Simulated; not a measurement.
Geometry relaxation of ZrCl3 (part 1 of 2)

System: ZrCl3 (molecule in a box, 4 atoms in the cell).
Method: DFT r2SCAN, scalar-relativistic, plane waves, PAW, spin-polarised.

It belongs to a series of runs on one base structure; here: gas reference in a box of 15 x 15.5 x 16 A. Figures and captions count atoms from 1; the log counts them from 0 in places.

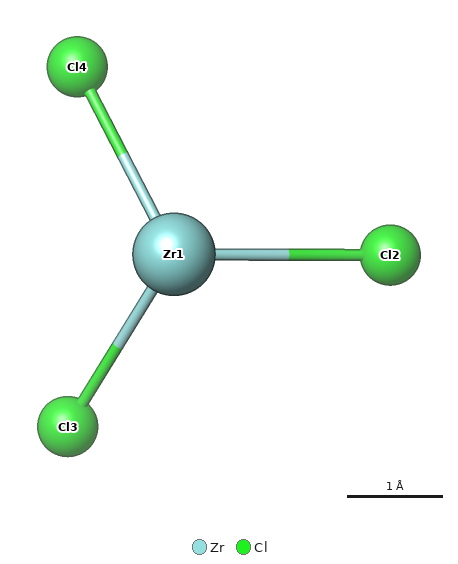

The structure as given in the input (ball-and-stick view of the molecule without its box, seen on its broad side; atoms are numbered from 1 in the order of the input).

## The input
```yaml
crystal:
  lattice:
    - [15.0, 0.0, 0.0]
    - [0.0, 15.5, 0.0]
    - [0.0, 0.0, 16.0]
  atoms:
    - { symbol: Zr, position: [0.4991718606, 0.5007478933, 0.4601990009], spin: 1.0 }
    - { symbol: Cl, position: [0.6491330761, 0.4985063852, 0.5120512703] }
    - { symbol: Cl, position: [0.426788791, 0.6225959014, 0.5117810143] }
    - { symbol: Cl, position: [0.4249062723, 0.3781498201, 0.5159687145] }
  symmetry: { detect: false }
basis:
  ecutwfc: 500
kpoints:
  mp_grid: { grid: [1, 1, 1] }
hamiltonian:
  xc: r2scan
scf:
  occupations: { method: gaussian, width: 0.005 }
output:
  forces: true
  eigenvalues: true
  populations: true
magnetization:
  spin_polarized: true
relax:
  adjacent_minimum: "off"
  f_tol: 0.01
  max_steps: 80
```

Run as:
```bash
dft run input.yaml --threads 8 --pin off --max-ram 22528MiB --backend cpu --events-out ev --progress --plain --runs-dir out
```

## Log
```
Engine: dft, x86_64-unknown-linux-gnu
Pseudopotentials: kind: paw
Pseudopotential: Zr, paw, valence charge 12, recommended cutoff 500 eV (meta_gga), Zr.paw
Pseudopotential: Cl, paw, valence charge 7, recommended cutoff 500 eV (meta_gga), Cl.paw
Functional definition: r2SCAN
  parameter k0 = 0.174
  parameter k1 = 0.065
  parameter a1 = 4.9479
  exchange = r2scan_x(k0 = k0, k1 = k1, a1 = a1)
  correlation = r2scan_c
Crystal: 4 atoms, lattice volume = 3720.000 Å³
Basis set: ecut = 500 eV, 94389 PW (Γ), exchange–correlation on 480×480×480 points (64 copies of the dense FFT grid, shifted against one another)
Bands: 21, of which v1, the nominal top of the filled ones, is band 17 counted from 1 (16 counted from 0)
Symmetry: 1 space group operations
k-points: 1
Non-local potential: Zr, projectors of the file, l = 0: 3, l = 1: 2, l = 2: 2, l = 3: 2
Non-local potential: Cl, projectors of the file, l = 0: 2, l = 1: 2, l = 2: 2
PAW form: soft (Blöchl's): semilocal exchange-correlation on the pseudo side does not see the compensation charge
PAW frozen core: Zr, regenerated for the run's functional (the file was generated under x = pbe(κ = 0.804, μ = 0.2195149727645171), c = pbe(β = 0.06672455060314922))
PAW frozen core: Cl, regenerated for the run's functional (the file was generated under x = pbe(κ = 0.804, μ = 0.2195149727645171), c = pbe(β = 0.06672455060314922))
PAW one-centre angular grid: Zr, 590 points (default); XC on 160 Gauss nodes
PAW one-centre angular grid: Cl, 302 points (default); XC on 160 Gauss nodes
Initial density: superposition of atomic densities (neutral atoms: chi_scale 0, normalization atom)
Starting moments: Σ|m| = 1 μB on 1 of 4 sites
Initial wavefunctions: pseudopotential atomic-orbital guess
Functional: x = r2scan, c = r2scan; τ floored in thin density (d = 2e-4 eV/Å³)
SCF iter   1: F=—  HF=-7451.648127 eV  |F-HF|=—  |Δ(HF+E_count)|=         —  Δρ=4.40e-3 (↑4.40e-3 ↓3.54e-3)  dr2=3.72e0  dr2_τ=3.73e-2  dr2_m=1.01e-1  M=1.000 μB ∫|m|=1.119 μB  β_m=1.00  ethr=3.10e-3  ⟨swp⟩=9.0  Hψ=242  notcnv=0
Mixer restart at iter 1: flushing history
preconditioner: auto → Resta (q_TF=auto, 1.241 Å⁻¹)  ε∞=1.2  [insulator: Δε(μ)=0.352 eV  Ē_g=6.747 eV  σ=0.005 eV  W_gap=1.00  n_scr=120 (ndim 8)  ℏωp=2.7 eV  f_vac=0.912  D(μ)=0.00/eV (n_scr^D=0)  ε∞_Penn≈1.2  vacuum switching on, ρ_ref=3.3e-3 e/Å³]
spin=Collinear: Resta preconditioning applied to the charge; magnetization (m = ρ↑ − ρ↓) channel mixes plain (no charge-response kernel on spin).
SCF iter   2: F=—  HF=-7451.216085 eV  |F-HF|=—  |Δ(HF+E_count)|=   4.32e-1  Δρ=2.15e-3 (↑2.15e-3 ↓1.89e-3)  dr2=6.34e-1  dr2_τ=1.50e-2  dr2_m=5.16e-3  M=1.000 μB ∫|m|=1.106 μB  β_m=1.00  ethr=3.10e-3  ⟨swp⟩=3.0  Hψ=103  notcnv=0  defer=1  κ⁻¹=1.0e0(r=1)
SCF iter   3: F=—  HF=-7451.280782 eV  |F-HF|=—  |Δ(HF+E_count)|=   6.47e-2  Δρ=1.20e-3 (↑1.17e-3 ↓1.20e-3)  dr2=1.49e-1  dr2_τ=3.60e-3  dr2_m=6.25e-4  M=1.000 μB ∫|m|=1.095 μB  β_m=1.00  ethr=1.92e-3  ⟨swp⟩=3.0  Hψ=81  notcnv=0  defer=1  κ⁻¹=5.4e-2(r=2)
SCF iter   4: F=—  HF=-7451.385890 eV  |F-HF|=—  |Δ(HF+E_count)|=         —  Δρ=5.80e-4 (↑5.43e-4 ↓5.80e-4)  dr2=2.97e-2  dr2_τ=7.05e-2  dr2_m=1.18e-4  M=1.000 μB ∫|m|=1.072 μB  β_m=1.00  ethr=4.52e-4  ⟨swp⟩=2.5  Hψ=77  notcnv=0  defer=1  κ⁻¹=5.3e-2(r=2)
SCF iter   5: F=—  HF=-7451.356635 eV  |F-HF|=—  |Δ(HF+E_count)|=   2.93e-2  Δρ=3.60e-4 (↑3.35e-4 ↓3.60e-4)  dr2=1.13e-2  dr2_τ=1.47e-3  dr2_m=3.13e-5  M=1.000 μB ∫|m|=1.077 μB  β_m=1.00  ethr=9.01e-5  ⟨swp⟩=4.5  Hψ=104  notcnv=0  defer=1  κ⁻¹=4.3e-3(r=3)
SCF iter   6: F=—  HF=-7451.366357 eV  |F-HF|=—  |Δ(HF+E_count)|=   9.72e-3  Δρ=1.46e-4 (↑1.46e-4 ↓1.43e-4)  dr2=1.86e-3  dr2_τ=2.78e-4  dr2_m=1.78e-5  M=1.000 μB ∫|m|=1.084 μB  β_m=1.00  ethr=3.42e-5  ⟨swp⟩=5.0  Hψ=75  notcnv=0  defer=1  κ⁻¹=2.2e-3(r=4)
SCF iter   7: F=—  HF=-7451.365617 eV  |F-HF|=—  |Δ(HF+E_count)|=   7.41e-4  Δρ=5.76e-5 (↑5.76e-5 ↓4.22e-5)  dr2=2.53e-4  dr2_τ=4.68e-6  dr2_m=1.58e-5  M=1.000 μB ∫|m|=1.088 μB  β_m=1.00  ethr=5.63e-6  ⟨swp⟩=4.0  Hψ=91  notcnv=0  defer=1  κ⁻¹=2.2e-4(r=5)
SCF iter   8: F=—  HF=-7451.367108 eV  |F-HF|=—  |Δ(HF+E_count)|=   1.49e-3  Δρ=2.71e-5 (↑2.71e-5 ↓2.53e-5)  dr2=6.70e-5  dr2_τ=9.46e-7  dr2_m=3.53e-7  M=1.000 μB ∫|m|=1.089 μB  β_m=1.00  ethr=7.66e-7  ⟨swp⟩=4.5  Hψ=94  notcnv=0  defer=1  κ⁻¹=3.2e-5(r=6)
SCF iter   9: F=—  HF=-7451.367165 eV  |F-HF|=—  |Δ(HF+E_count)|=   5.75e-5  Δρ=1.14e-5 (↑1.04e-5 ↓1.14e-5)  dr2=7.89e-6  dr2_τ=2.01e-7  dr2_m=4.01e-7  M=1.000 μB ∫|m|=1.090 μB  β_m=1.00  ethr=2.03e-7  ⟨swp⟩=3.5  Hψ=93  notcnv=0  defer=1  κ⁻¹=2.8e-6(r=7)
SCF iter  10: F=—  HF=-7451.367156 eV  |F-HF|=—  |Δ(HF+E_count)|=   9.12e-6  Δρ=4.58e-6 (↑4.32e-6 ↓4.58e-6)  dr2=1.52e-6  dr2_τ=3.35e-8  dr2_m=7.98e-9  M=1.000 μB ∫|m|=1.089 μB  β_m=1.00  ethr=2.39e-8  ⟨swp⟩=4.0  Hψ=84  notcnv=0  defer=1  κ⁻¹=3.7e-7(r=8)
SCF iter  11: F=-7451.367176 eV  HF=-7451.367179 eV  |F-HF|=3.21e-6  |Δ(HF+E_count)|=   2.32e-5  Δρ=1.58e-6 (↑1.58e-6 ↓1.50e-6)  dr2=1.67e-7  dr2_τ=4.36e-9  dr2_m=5.47e-9  M=1.000 μB ∫|m|=1.089 μB  ethr=4.61e-9  ⟨swp⟩=6.5  Hψ=239  notcnv=0
SCF 1 converged in 11 iterations: F = -7451.367176 eV  dr2 = 1.67e-7
  greatest PAW one-centre occupation: 0.989 electrons in one spin orbital (limit 2), on the Zr atom at site 0 (counted from 0), in its partial waves of l = 0
relax step   1: F+E_penalty+E_count = -7451.36717594 eV  Δ(F+E_penalty+E_count) = +0.000e0 eV  max|allowed force component| = 1.455e0 eV/Å  Δτ_max = 0.0000 Å  (11 SCF iters, dr2 threshold 2.50e-6 eV, accepted)
Initial density: handed on by an earlier stage of this run
Starting moments: Σ|m| = 1 μB on 1 of 4 sites; this step starts from the density that it was given
Initial wavefunctions: those handed on with the density
iter 1 solved again at ethr=5.24e-4 eV; its pass at ethr=3.10e-3 eV (dr2=1.73e-1 eV) is discarded
SCF iter   1: F=—  HF=-7451.161506 eV  |F-HF|=—  |Δ(HF+E_count)|=         —  Δρ=2.37e-3 (↑2.37e-3 ↓1.26e-3)  dr2=1.81e-1  dr2_τ=5.66e-1  dr2_m=7.00e-2  M=1.000 μB ∫|m|=1.098 μB  β_m=1.00  ethr=5.24e-4  ⟨swp⟩=2.0  Hψ=248  notcnv=0  defer=1
preconditioner: auto → Resta (q_TF=auto, 1.241 Å⁻¹)  ε∞=1.2  [insulator: Δε(μ)=1.578 eV  Ē_g=6.270 eV  σ=0.005 eV  W_gap=1.00  n_scr=120 (ndim 8)  ℏωp=2.7 eV  f_vac=0.927  D(μ)=0.00/eV (n_scr^D=0)  ε∞_Penn≈1.2  vacuum switching on, ρ_ref=2.9e-3 e/Å³]
spin=Collinear: Resta preconditioning applied to the charge; magnetization (m = ρ↑ − ρ↓) channel mixes plain (no charge-response kernel on spin).
SCF iter   2: F=—  HF=-7451.508096 eV  |F-HF|=—  |Δ(HF+E_count)|=   3.47e-1  Δρ=1.12e-3 (↑1.12e-3 ↓7.87e-4)  dr2=4.48e-2  dr2_τ=2.09e-3  dr2_m=3.77e-3  M=1.000 μB ∫|m|=1.108 μB  β_m=1.00  ethr=5.24e-4  ⟨swp⟩=3.0  Hψ=91  notcnv=0  defer=1  κ⁻¹=1.0e0(r=1)
SCF iter   3: F=—  HF=-7451.550323 eV  |F-HF|=—  |Δ(HF+E_count)|=   4.22e-2  Δρ=6.74e-4 (↑6.74e-4 ↓6.00e-4)  dr2=1.83e-2  dr2_τ=5.54e-4  dr2_m=2.23e-4  M=1.000 μB ∫|m|=1.109 μB  β_m=1.00  ethr=1.36e-4  ⟨swp⟩=3.0  Hψ=90  notcnv=0  defer=1  κ⁻¹=2.0e-2(r=2)
SCF iter   4: F=—  HF=-7451.572682 eV  |F-HF|=—  |Δ(HF+E_count)|=   2.24e-2  Δρ=3.56e-4 (↑3.29e-4 ↓3.56e-4)  dr2=5.77e-3  dr2_τ=1.67e-4  dr2_m=2.67e-5  M=1.000 μB ∫|m|=1.105 μB  β_m=1.00  ethr=5.55e-5  ⟨swp⟩=3.0  Hψ=83  notcnv=0  defer=1  κ⁻¹=3.2e-3(r=3)
SCF iter   5: F=—  HF=-7451.582843 eV  |F-HF|=—  |Δ(HF+E_count)|=   1.02e-2  Δρ=8.09e-5 (↑6.74e-5 ↓8.09e-5)  dr2=4.89e-4  dr2_τ=8.85e-6  dr2_m=1.75e-5  M=1.000 μB ∫|m|=1.100 μB  β_m=1.00  ethr=1.75e-5  ⟨swp⟩=4.0  Hψ=94  notcnv=0  defer=1  κ⁻¹=3.8e-4(r=4)
SCF iter   6: F=—  HF=-7451.583575 eV  |F-HF|=—  |Δ(HF+E_count)|=   7.31e-4  Δρ=2.17e-5 (↑2.14e-5 ↓2.17e-5)  dr2=6.52e-5  dr2_τ=9.62e-7  dr2_m=5.06e-7  M=1.000 μB ∫|m|=1.098 μB  β_m=1.00  ethr=1.48e-6  ⟨swp⟩=3.5  Hψ=89  notcnv=0  defer=1  κ⁻¹=8.2e-5(r=5)
SCF iter   7: F=-7451.583670 eV  HF=-7451.583645 eV  |F-HF|=2.51e-5  |Δ(HF+E_count)|=   7.00e-5  Δρ=1.10e-5 (↑1.07e-5 ↓1.10e-5)  dr2=1.37e-5  dr2_τ=1.50e-7  dr2_m=9.37e-8  M=1.000 μB ∫|m|=1.098 μB  ethr=1.97e-7  ⟨swp⟩=7.0  Hψ=231  notcnv=0
SCF 2 converged in 7 iterations: F = -7451.583670 eV  dr2 = 1.37e-5
  greatest PAW one-centre occupation: 0.990 electrons in one spin orbital (limit 2), on the Zr atom at site 0 (counted from 0), in its partial waves of l = 0
relax step   2: F+E_penalty+E_count = -7451.58366975 eV  Δ(F+E_penalty+E_count) = -2.165e-1 eV  max|allowed force component| = 3.317e-1 eV/Å  Δτ_max = 0.1950 Å  (7 SCF iters, dr2 threshold 1.00e-4 eV, accepted)
iter 1 solved again at ethr=5.23e-4 eV; its pass at ethr=3.10e-3 eV (dr2=1.73e-1 eV) is discarded
SCF iter   1: F=—  HF=-7451.371696 eV  |F-HF|=—  |Δ(HF+E_count)|=         —  Δρ=2.45e-3 (↑2.45e-3 ↓1.31e-3)  dr2=1.61e-1  dr2_τ=6.22e-1  dr2_m=7.69e-2  M=1.000 μB ∫|m|=1.117 μB  β_m=1.00  ethr=5.23e-4  ⟨swp⟩=2.5  Hψ=240  notcnv=0  defer=1
preconditioner: auto → Resta (q_TF=auto, 1.241 Å⁻¹)  ε∞=1.2  [insulator: Δε(μ)=1.578 eV  Ē_g=6.270 eV  σ=0.005 eV  W_gap=1.00  n_scr=120 (ndim 8)  ℏωp=2.7 eV  f_vac=0.926  D(μ)=0.00/eV (n_scr^D=0)  ε∞_Penn≈1.2  vacuum switching on, ρ_ref=2.9e-3 e/Å³]
spin=Collinear: Resta preconditioning applied to the charge; magnetization (m = ρ↑ − ρ↓) channel mixes plain (no charge-response kernel on spin).
SCF iter   2: F=—  HF=-7451.604894 eV  |F-HF|=—  |Δ(HF+E_count)|=   2.33e-1  Δρ=1.15e-3 (↑1.15e-3 ↓8.24e-4)  dr2=4.26e-2  dr2_τ=1.47e-3  dr2_m=3.47e-3  M=1.000 μB ∫|m|=1.130 μB  β_m=1.00  ethr=4.88e-4  ⟨swp⟩=3.5  Hψ=92  notcnv=0  defer=1  κ⁻¹=1.0e0(r=1)
SCF iter   3: F=—  HF=-7451.652400 eV  |F-HF|=—  |Δ(HF+E_count)|=   4.75e-2  Δρ=6.92e-4 (↑6.92e-4 ↓6.32e-4)  dr2=1.87e-2  dr2_τ=5.66e-4  dr2_m=1.53e-4  M=1.000 μB ∫|m|=1.129 μB  β_m=1.00  ethr=1.29e-4  ⟨swp⟩=3.0  Hψ=90  notcnv=0  defer=1  κ⁻¹=1.5e-2(r=2)
SCF iter   4: F=—  HF=-7451.670745 eV  |F-HF|=—  |Δ(HF+E_count)|=   1.83e-2  Δρ=3.42e-4 (↑3.05e-4 ↓3.42e-4)  dr2=4.85e-3  dr2_τ=1.53e-4  dr2_m=4.86e-5  M=1.000 μB ∫|m|=1.125 μB  β_m=1.00  ethr=5.66e-5  ⟨swp⟩=3.0  Hψ=82  notcnv=0  defer=1  κ⁻¹=3.1e-3(r=3)
SCF iter   5: F=—  HF=-7451.677702 eV  |F-HF|=—  |Δ(HF+E_count)|=   6.96e-3  Δρ=6.10e-5 (↑5.14e-5 ↓6.10e-5)  dr2=2.65e-4  dr2_τ=5.87e-6  dr2_m=1.24e-5  M=1.000 μB ∫|m|=1.120 μB  β_m=1.00  ethr=1.47e-5  ⟨swp⟩=3.5  Hψ=90  notcnv=0  defer=1  κ⁻¹=4.2e-4(r=4)
SCF iter   6: F=—  HF=-7451.678050 eV  |F-HF|=—  |Δ(HF+E_count)|=   3.49e-4  Δρ=1.98e-5 (↑1.98e-5 ↓1.82e-5)  dr2=4.36e-5  dr2_τ=4.28e-7  dr2_m=2.34e-7  M=1.000 μB ∫|m|=1.119 μB  β_m=1.00  ethr=8.03e-7  ⟨swp⟩=4.0  Hψ=94  notcnv=0  defer=1  κ⁻¹=5.8e-5(r=5)
SCF iter   7: F=—  HF=-7451.678089 eV  |F-HF|=—  |Δ(HF+E_count)|=   3.87e-5  Δρ=9.43e-6 (↑8.77e-6 ↓9.43e-6)  dr2=7.43e-6  dr2_τ=1.46e-7  dr2_m=7.07e-8  M=1.000 μB ∫|m|=1.119 μB  β_m=1.00  ethr=1.32e-7  ⟨swp⟩=2.5  Hψ=74  notcnv=0  defer=1  κ⁻¹=7.7e-6(r=6)
SCF iter   8: F=-7451.678105 eV  HF=-7451.678100 eV  |F-HF|=4.36e-6  |Δ(HF+E_count)|=   1.12e-5  Δρ=4.94e-6 (↑4.69e-6 ↓4.94e-6)  dr2=1.76e-6  dr2_τ=2.68e-8  dr2_m=7.99e-9  M=1.000 μB ∫|m|=1.119 μB  ethr=2.08e-8  ⟨swp⟩=9.5  Hψ=214  notcnv=0
SCF 3 converged in 8 iterations: F = -7451.678105 eV  dr2 = 1.76e-6
relax step   3: F+E_penalty+E_count = -7451.67810474 eV  Δ(F+E_penalty+E_count) = -9.443e-2 eV  max|allowed force component| = 1.866e-1 eV/Å  Δτ_max = 0.2000 Å  (8 SCF iters, dr2 threshold 6.88e-6 eV, accepted)
iter 1 solved again at ethr=3.38e-4 eV; its pass at ethr=3.10e-3 eV (dr2=1.12e-1 eV) is discarded
```

The r2SCAN relaxation behind this (4 atoms in its input) took 5.3 min of wall time on 8 threads (processor not recorded). The program was a development build.
